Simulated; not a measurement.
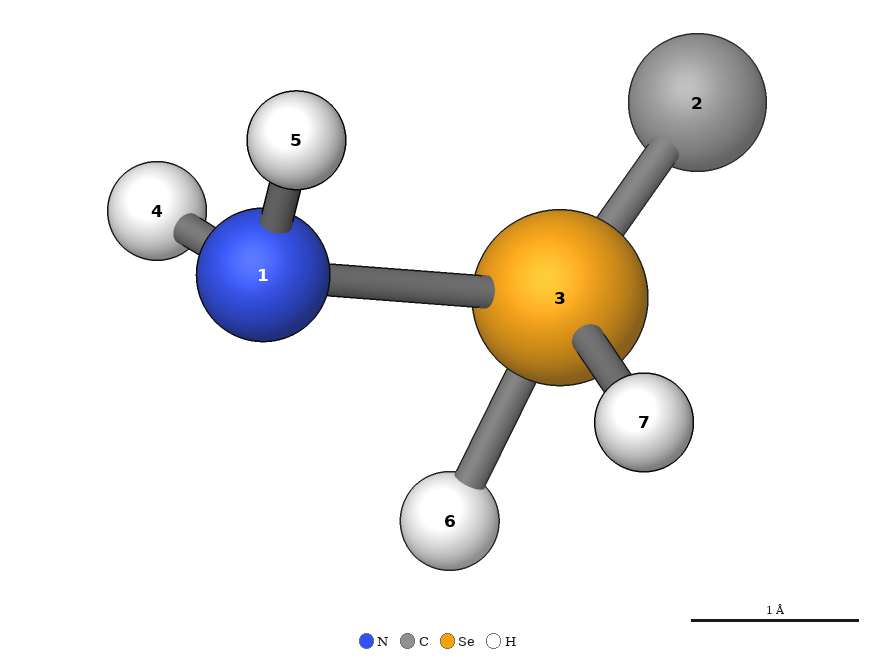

The atoms are numbered. Charge −1, singlet. Computed geometry: PBE0-D4/def2-TZVPD optimisation. No frequency run is at hand to confirm it as a minimum.

Give the bond lengths.

```json
{"bond": "N1–Se3", "length (Å)": "2.098"}
{"bond": "N1–H4", "length (Å)": "1.023"}
{"bond": "N1–H5", "length (Å)": "1.023"}
{"bond": "C2–Se3", "length (Å)": "1.698"}
{"bond": "Se3–H6", "length (Å)": "1.580"}
{"bond": "Se3–H7", "length (Å)": "1.580"}
```

Cost: the PBE0-D4/def2-TZVPD run behind this (7 atoms in its input) took 31 s of wall time on 2 threads of Arm Neoverse V1. The host was shared, and the program was a development build.
